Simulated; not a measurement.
# States across oligophenyl with two units, amine ends, rings twisted by 0 degrees, between Au electrodes

The density of states of oligophenyl with two units, amine ends, rings twisted by 0 degrees, between Au electrodes, layer by layer along the current (PBE). Dotted lines bound the molecule, the dashed one is the Fermi level; the scale's end colour stands for higher values too. Spin–orbit coupling is left out.

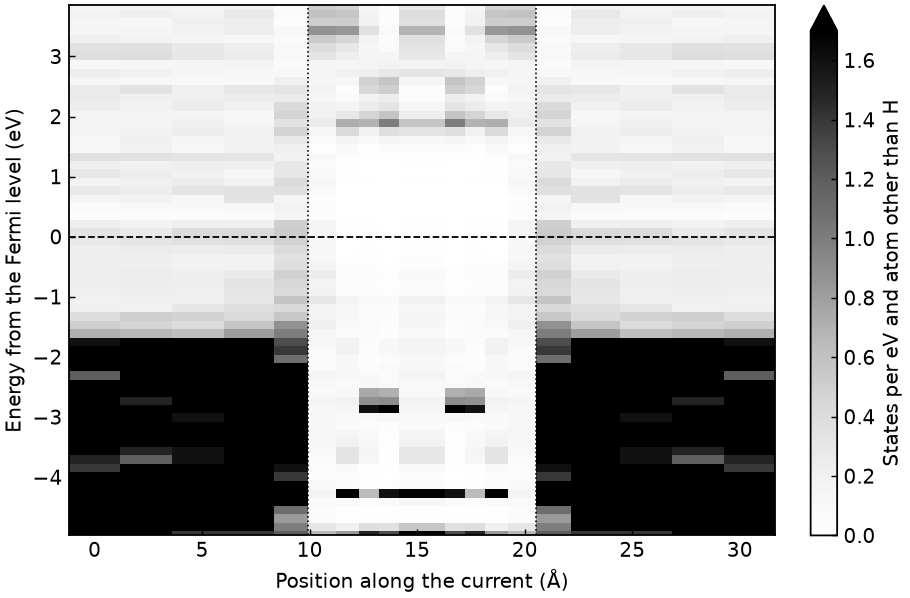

Within 0.15 eV of the Fermi level the electrodes' full layers have about 0.34 states per eV and atom. In the molecule's layers it is about 0.13 (N) and 0.0057 to 0.018 (C), counted for each atom other than hydrogen. How many electrons get through, the map alone doesn't tell. Semilocal functionals put a molecule's levels too close to the Fermi level, which as a rule makes such junctions conduct too well.

Unless a measurement is named, the values are calculated.

The run (SCF, transmission and DOS, PBE, H6Au37C6N, 100 atoms, k-mesh 4×4×1, cutoff 420 eV) took 3.4 min on 1 × NVIDIA GB200 (shared by up to 2 runs) with 16 threads of Arm Neoverse V2, shared host.
